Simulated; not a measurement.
# Puckered SnSe monolayer from above and from the side

Puckered SnSe monolayer; a = 4.510 Å and b = 4.263 Å in the plane. This is the relaxed structure, by PBE with D3(BJ) dispersion.

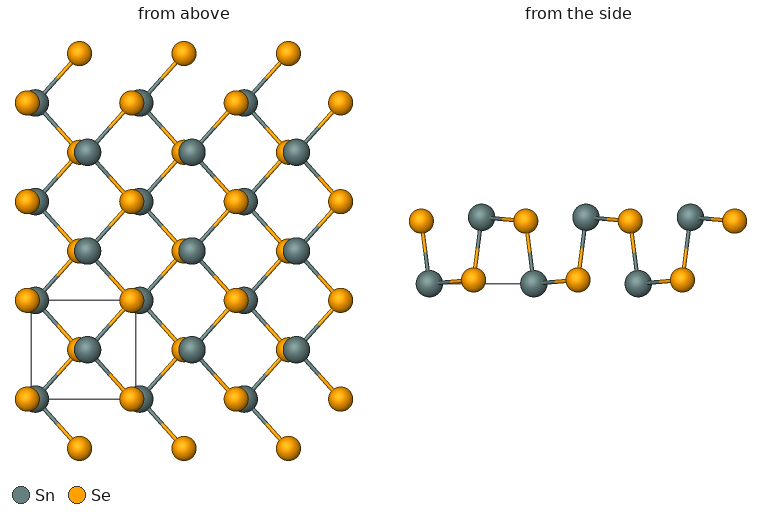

From bottom to top the planes hold Sn and Se, Sn and Se, and the layer measures 2.87 Å from the lowest to the highest nuclei. Each Sn has three Se neighbours, 2.73–2.87 Å away.

Measured cost: 48 s on 8 threads of Arm Neoverse V2, shared host (cell relaxation, PBE-D3(BJ), SnSe, 4 atoms, k-mesh 8×8×1, cutoff 420 eV).
